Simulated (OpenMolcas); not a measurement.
AlH₂Cl: single-point calculation

AlH₂Cl, computed with CASPT2/STO-3G (OpenMolcas 26.06).

A bond length was changed on purpose from its optimised value.

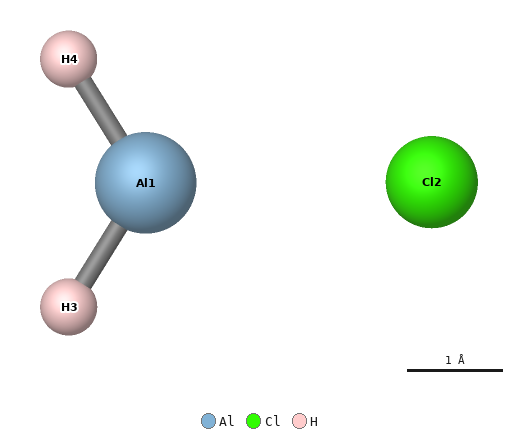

*The structure as given in the input (ball-and-stick view, seen on its broad side; atoms are numbered from 1 in the order of the input). Sticks mark near contacts.*

Bond lengths as drawn: Al–H 1.54 Å.

**The input**
```
&GATEWAY
 BasLib=$CurrDir
 Coord=mol.xyz
 Basis=STO-3G
 Group=NoSym

&SEWARD

&RASSCF
 FileOrb=$CurrDir/step2.RasOrb
 Spin=1
 Nactel=2 0 0
 Inactive=15
 Ras2=2
 OrbListing=Nothing
 OrbAppear=Compact

&CASPT2
 Imaginary=0.1
 Frozen=10
```

**File mol.xyz**
```
4

Al    -0.717420     0.075342    -0.835415
Cl     1.246110    -0.130950     1.450370
H     -1.967200    -0.816488    -0.916115
H     -0.524950     1.078382    -1.984555
```

Run on 1 thread of Arm Neoverse V1, 24 GiB of memory available, shared host.

Launch command:
```bash
export MOLCAS_MEM=1860
pymolcas step3.inp > step3.log
```

**Log**
```
--- Start Module: gateway ---

                                              &GATEWAY

                       available to each process: 1.9 GB of memory, 1 thread

 Basis Set     1 Label: AL.STO-3G
 Basis set is read from library:.
 basistype.tbl is not found

 Basis Set     2 Label: CL.STO-3G
 Basis set is read from library:.
 basistype.tbl is not found

 Basis Set     3 Label: H.STO-3G
 Basis set is read from library:.
 basistype.tbl is not found

++    Symmetry information:
      ---------------------

                    Character Table for C1

                             E
                    a        1  x, y, xy, Rz, z, xz, Ry, yz, Rx, I
--

++    Basis set information:
      ----------------------

      Basis set label: AL.STO-3G.........

      Electronic valence basis set:
      ------------------
      Associated Effective Charge  13.000000 au
      Associated Actual Charge     13.000000 au
      Nuclear Model: Point charge

      Shell  nPrim  nBasis  Cartesian Spherical Contaminant
         s       9       3        X
         p       6       2        X

      Basis set label: CL.STO-3G.........

      Electronic valence basis set:
      ------------------
      Associated Effective Charge  17.000000 au
      Associated Actual Charge     17.000000 au
      Nuclear Model: Point charge

      Shell  nPrim  nBasis  Cartesian Spherical Contaminant
         s       9       3        X
         p       6       2        X

      Basis set label: H.STO-3G.........

      Electronic valence basis set:
      ------------------
      Associated Effective Charge   1.000000 au
      Associated Actual Charge      1.000000 au
      Nuclear Model: Point charge

      Shell  nPrim  nBasis  Cartesian Spherical Contaminant
         s       3       1        X
--

++    Molecular structure info:
      -------------------------

                    ************************************************
                    **** Cartesian Coordinates / bohr, angstrom ****
                    ************************************************

     Center  Label                x              y              z                     x              y              z
        1      AL1             -1.355727       0.142376      -1.578706             -0.717420       0.075342      -0.835415
        2      CL2              2.354807      -0.247460       2.740802              1.246110      -0.130950       1.450370
        3      H3              -3.717469      -1.542939      -1.731206             -1.967200      -0.816488      -0.916115
        4      H4              -0.992012       2.037847      -3.750265             -0.524950       1.078382      -1.984555

                    ***************************************
                    *    InterNuclear Distances / bohr    *
                    ***************************************

               1 AL1           2 CL2           3 H3            4 H4
    1 AL1      0.000000
    2 CL2      5.707730        0.000000
    3 H3       2.905403        7.651775        0.000000
    4 H4       2.905301        7.652305        4.932215        0.000000

                    *******************************************
                    *    InterNuclear Distances / angstrom    *
                    *******************************************

               1 AL1           2 CL2           3 H3            4 H4
    1 AL1      0.000000
    2 CL2      3.020401        0.000000
    3 H3       1.537473        4.049145        0.000000
    4 H4       1.537419        4.049426        2.610016        0.000000

                    **************************************
                    *    Valence Bond Angles / degree    *
                    **************************************
                          Atom centers                 Phi
                      3 H3       1 AL1      4 H4       116.17
--

            Nuclear Potential Energy             52.31443264 au

--- Stop Module: gateway /rc=_RC_ALL_IS_WELL_ ---

--- Start Module: seward ---

                                              &SEWARD

                       available to each process: 1.9 GB of memory, 1 thread

               SEWARD will generate:
                  Multipole Moment integrals up to order  2
                  Kinetic Energy integrals
                  Nuclear Attraction integrals (point charge)
                  One-Electron Hamiltonian integrals
                  Velocity integrals
                  Orbital angular momentum around (  0.6413  -0.0674   0.7461 )
                  Velocity quadrupole around (  0.6413  -0.0674   0.7461 )
                  Two-Electron Repulsion integrals

                   Integrals are discarded if absolute value <: 1.00E-14
                   Integral cutoff threshold is set to       <: 1.00E-16

            Nuclear Potential Energy             52.31443264 au

      Basis set specifications :
      Symmetry species         a
      Basis functions           20

--- Stop Module: seward /rc=_RC_ALL_IS_WELL_ ---

--- Start Module: rasscf ---

                                              &RASSCF

                       available to each process: 1.9 GB of memory, 1 thread

      Header of the ONEINT file:
      --------------------------

      OrdInt status: non-squared

      Cartesian coordinates in angstrom:
      -----------------------------------------------------
      No.  Label        X            Y            Z
      -----------------------------------------------------
       1   AL1       -0.71742000   0.07534200  -0.83541500
       2   CL2        1.24611000  -0.13095000   1.45037000
       3   H3        -1.96720000  -0.81648800  -0.91611500
       4   H4        -0.52495000   1.07838200  -1.98455500
      -----------------------------------------------------
      Nuclear repulsion energy =   52.31443264

++    Wave function specifications:
      -----------------------------

      Number of closed shell electrons          30
      Number of electrons in active shells       2
      Max number of holes in RAS1 space          0
      Max nr of electrons in RAS3 space          0
      Number of inactive orbitals               15
      Number of active orbitals                  2
      Number of secondary orbitals               3
      Spin quantum number                      0.0
      State symmetry                             1
--

++    Orbital specifications:
      -----------------------

      Symmetry species                           1
                                                 a
      Frozen orbitals                            0
      Inactive orbitals                         15
      Active orbitals                            2
      RAS1 orbitals                              0
      RAS2 orbitals                              2
      RAS3 orbitals                              0
      Secondary orbitals                         3
      Deleted orbitals                           0
      Number of basis functions                 20
--

++    CI expansion specifications:
      ----------------------------

      Number of CSFs                             3
      Number of spin combinations                3
      Number of determinants                     4
      Number of root(s) required                 1
      Root chosen for geometry opt.              1
      CI root used                               1

      highest root included in the CI            1
      max. size of the explicit Hamiltonian      3
--

++    Optimization specifications:
      ----------------------------

      RASSCF algorithm: Conventional
      Maximum number of macro iterations       200
      Maximum number of SX iterations          100
      Threshold for RASSCF energy            1.000E-08
      Threshold for max MO rotation          1.000E-01
      Threshold for max BLB element          1.000E-04
      Level shift parameter                  5.000E-01
      Make Quasi-Newton update
--

      The MO-coefficients are taken from the file:
      step2.RasOrb
      Title: RASSCF average (pseudo-natural) orbitals

      Total molecular charge    0.00

      ************************************************************************************************************************
      *                                            Wave function control section                                             *
      ************************************************************************************************************************

                                         RASSCF iterations: Energy and convergence statistics
                                         ----------------------------------------------------

          iter iter root      energy       change     param      element    value   shift minimum  type update hh:mm:ss
 Nr of preliminary CI iterations:   1
        1   1    3    1  -694.70563220    0.00E+00  -3.65E-06   13  20 1  2.75E-06   0.09   0.00    SX    NO    0:00:00
        2   1    3    1  -694.70563220   -2.10E-11  -2.98E-06   15  17 1  1.08E-06   0.09   0.00    SX    NO    0:00:00
        3   1    2    1  -694.70563220   -4.77E-12   2.35E-06   15  17 1  8.81E-07   0.09   0.00    SX    NO    0:00:00
        4   1    2    1  -694.70563220   -3.52E-12  -2.01E-06   15  17 1  7.05E-07   0.09   0.00    SX    NO    0:00:00
      Convergence after  4 iterations
        5   1    2    1  -694.70563220   -1.82E-12  -2.01E-06   15  17 1  5.76E-07   0.09   0.00    SX    NO    0:00:00

      ************************************************************************************************************************
                                                      Wave function printout:
                       occupation of active orbitals, and spin coupling of open shells (u,d: Spin up or down)
      ************************************************************************************************************************

      Note: transformation to natural orbitals
      has been made, which may change the order of the CSFs.

      printout of CI-coefficients larger than  0.05 for root  1
      energy=    -694.705632
      conf/sym  11     Coeff  Weight
             1  20   0.98074 0.96185
             3  02  -0.19533 0.03815

      Natural orbitals and occupation numbers for root  1
      sym 1:   1.923694   0.076306

      ************************************************************************************************************************
      *                                                    Final results                                                     *
      ************************************************************************************************************************

++    Final optimization conditions:
      ------------------------------

      Average CI energy                            -694.70563220
      RASSCF energy for state  1                   -694.70563220
      Super-CI energy                                -0.00000000
      RASSCF energy change                           -0.00000000
      Max change in MO coefficients              -2.171E-06
      Max non-diagonal density matrix element    -2.005E-06
      Maximum BLB matrix element                  5.757E-07
      (orbital pair  15,  17 in symmetry   1)
      Norm of electronic gradient            6.578E-07
--

      Final state energy(ies):
      ------------------------

::    RASSCF root number  1 Total energy:   -694.70563220
      Von Neumann Entropy (Root   1) =  0.23376

      Mulliken population analysis for root number:  1
      -----------------------------------------------

++    Molecular charges:
      ------------------

      Mulliken charges per centre
      ---------------------------

                AL1     CL2     H3      H4
      Total   12.0772 17.4632  1.2298  1.2298

      N-E      0.9228 -0.4632 -0.2298 -0.2298

      Total electronic charge=   32.000000

      Total            charge=   -0.000000
--

      Expectation values of various properties for root number:  1
      -----------------------------------------------------------

++    Molecular properties:
      ---------------------

      Charge (e):
                      =   -0.0000
      Dipole Moment (debye):
      Origin of the operator (angstrom)=    0.3393   -0.0357    0.3948
                   X= -3.0584E+00               Y=  3.2112E-01               Z= -3.5620E+00           Total=  4.7058E+00
      Quadrupole Moment (debye*angstrom):
      Origin of the operator (angstrom)=    0.3393   -0.0357    0.3948
                  XX= -2.4564E+01              XY= -1.8271E+00              XZ= -2.3502E+00              YY= -2.2723E+01
                  YZ=  1.9667E+00              ZZ= -2.4907E+01
      In traceless form (debye*angstrom)
                  XX= -7.4844E-01              XY= -2.7407E+00              XZ= -3.5253E+00              YY=  2.0121E+00
                  YZ=  2.9500E+00              ZZ= -1.2637E+00
--

      Average orbitals are written to the RASORB file
      Natural orbitals for root   1 are written to the RASORB.1 file
      Spin density orbitals for root   1 are written to the SPDORB.1 file

--- Stop Module: rasscf /rc=_RC_ALL_IS_WELL_ ---

--- Start Module: caspt2 ---

                                              &CASPT2

                       available to each process: 1.9 GB of memory, 1 thread

 ###############################################################################
 ###    WARNING: User changed nr of frozen orbitals.                         ###
 ###############################################################################

++    Wave function specifications:
      -----------------------------

      Number of closed shell electrons          10
      Number of electrons in active shells       2
      Max number of holes in RAS1 space          0
      Max number of electrons in RAS3 space      0
      Number of inactive orbitals                5
      Number of active orbitals                  2
      Number of secondary orbitals               3
      Spin quantum number                      0.0
      State symmetry                             1
      Number of CSFs                             3
      Number of CASSCF root(s) available         1
      CASPT2 state passed to geometry opt.       1
      A file JOBMIX will be created
      This is a CASSCF or RASSCF reference function
--

++    Orbital specifications:
      -----------------------

      Symmetry species                           1
                                                 a
      Frozen orbitals                           10
      Inactive orbitals                          5
      Active orbitals                            2
      Secondary orbitals                         3
      Deleted orbitals                           0
      Number of basis functions                 20
--

++    CASPT2 specifications:
      ----------------------

      Type of calculation                        SS-CASPT2
      Fock operator                              state-specific
      IPEA shift                                 0.25
      Real shift                                 0.00
      Imaginary shift                            0.10
      The input orbitals will be transformed to quasi-canonical
--

--------------------------------------------------------------------------------
 Estimated memory requirements:
  POLY3 :                   250070
  RHS:                      250476
  SIGMA :                   250480
  PRPCTL:                        0
 Available workspace:    232491508

++ CASPT2 computation for group   1

********************************************************************************
 Multi-State initialization phase begins for group   1
--------------------------------------------------------------------------------
********************************************************************************
 Compute H0 matrices for state    1
--------------------------------------------------------------------------------
--------------------------------------------------------------------------------
 H0 matrices have been computed.

********************************************************************************
  CASPT2 EQUATION SOLUTION
--------------------------------------------------------------------------------

  Total nr of CASPT2 parameters:
   Before reduction:         620
   After  reduction:         457

 Variance of |WF0>:       0.0484662838

 The contributions to the second order correlation energy in atomic units.
-----------------------------------------------------------------------------------------------------------------------------
  IT.      VJTU        VJTI        ATVX        AIVX        VJAI        BVAT        BJAT        BJAI        TOTAL       RNORM
-----------------------------------------------------------------------------------------------------------------------------
   1     0.000000   -0.001367    0.000000   -0.001416   -0.004854   -0.000038   -0.001014   -0.017737   -0.026427    0.000802
   2     0.000000   -0.001376    0.000000   -0.001419   -0.004862   -0.000040   -0.001021   -0.017761   -0.026479    0.000054
   3     0.000000   -0.001376    0.000000   -0.001419   -0.004861   -0.000040   -0.001021   -0.017760   -0.026477    0.000005
-----------------------------------------------------------------------------------------------------------------------------

  FINAL CASPT2 RESULT:

      Reference energy:        -694.7056321973
      E2 (Non-variational):      -0.0264772033
      Shift correction:          -0.0000861271
      E2 (Variational):          -0.0265633305
      Total energy:            -694.7321955278
      Residual norm:              0.0000002593
      Reference weight:           0.98526

      Contributions to the CASPT2 correlation energy
      Active & Virtual Only:         -0.0000396833
      One Inactive Excited:          -0.0024398631
      Two Inactive Excited:          -0.0239976570

++ Denominators, etc.
--------------------------------------------------------------------------------------------------------------
 Report on small energy denominators, large coefficients, and large energy contributions.
CASE  SYMM ACTIVE-MIX  NON-ACTIVE INDICES          DENOMINATOR     RHS VALUE       COEFFICIENT     CONTRIBUTION
VJAIP    1  Mu1.0001  Se1.020 In1.013 In1.012       1.65418006      0.06672538     -0.04128479     -0.00275474
VJAIP    1  Mu1.0001  Se1.019 In1.013 In1.013       1.45160477     -0.04536061      0.03408406     -0.00154607
BJAIP    1  Se1.018 In1.012 Se1.018 In1.012         1.56933353      0.04401099     -0.02705632     -0.00119078
BJAIP    1  Se1.019 In1.012 Se1.019 In1.012         2.14058731      0.08185891     -0.03882985     -0.00317857
BJAIP    1  Se1.019 In1.012 Se1.020 In1.013         2.08827592     -0.10627393      0.05206053     -0.00553268
BJAIP    1  Se1.019 In1.013 Se1.019 In1.013         1.88570063      0.07921968     -0.04309871     -0.00341427
BJAIP    1  Se1.020 In1.013 Se1.020 In1.013         2.03596452      0.08030567     -0.03934862     -0.00315992
--

   (Skipping property calculation,
    use PROP keyword to activate)
--

  Total CASPT2 energies:
::    CASPT2 Root  1     Total energy:   -694.73219553

  A NEW JOBIPH FILE NAMED 'JOBMIX' IS PREPARED.
********************************************************************************
--- Stop Module: caspt2 /rc=_RC_ALL_IS_WELL_ ---

.##################.
.# Happy landing! #.
.##################.

    Timing: Wall=1.40 User=1.10 System=0.29
```

**Key numbers**

| quantity | value |
| --- | --- |
| outcome | converged |
| total energy | −694.732196 hartree |
| CASSCF energy | −694.705632 hartree |
| basis functions | 20 |
| wall time | 1.6 s |
| peak memory | 0.37 GiB |
